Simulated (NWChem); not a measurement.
How basis sets differ on AlHF (SMILES [F][AlH])

AlHF: 3 atoms, total charge 0, spin state doublet. As SMILES, `[F][AlH]`. Geometry: relaxed at PBE0-D4/def2-TZVP.

```xyz
3

F     0.9071    0.8932    0.5856
Al   -0.4325    0.3180   -0.1995
H    -0.4854   -1.2761   -0.3993
```

Quantity: the lowest excitation energy, in eV. The values are calculated.

```csv
level,kind,program,value (eV),CPU time
CIS/3-21G,coupled cluster or CI,NWChem,3.05,3.5 s
CIS/6-311G**,coupled cluster or CI,NWChem,3.11,22 s
CIS/6-31G* (spherical functions),coupled cluster or CI,NWChem,3.12,13 s
CIS/6-31G** (spherical functions),coupled cluster or CI,NWChem,3.12,16 s
CIS/STO-3G,coupled cluster or CI,NWChem,4.71,1.8 s
CIS/6-31G,coupled cluster or CI,NWChem,3.08,7.2 s
```

The values span 3.05 to 4.71 eV. High-level rows in very small sets aren't better than simpler rows in larger ones. Without the sets that lack polarisation functions the rows with a basis span only 3.11 to 3.12 eV. Times are those of the runs behind each value, whatever else they computed, on shared processors: orders of magnitude only.

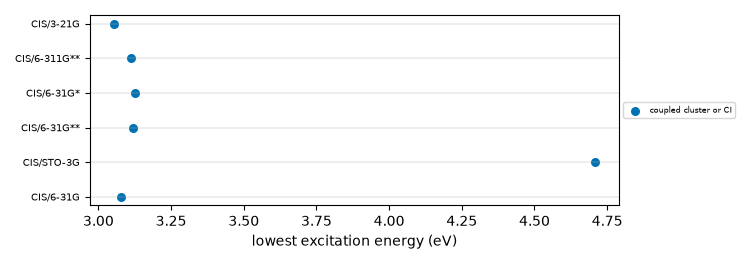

The values of the table, level by level.

Hardware used for the timed runs behind this: one thread of Intel Xeon Platinum 8259CL (Skylake/Cascade Lake). The hosts were shared with other jobs.
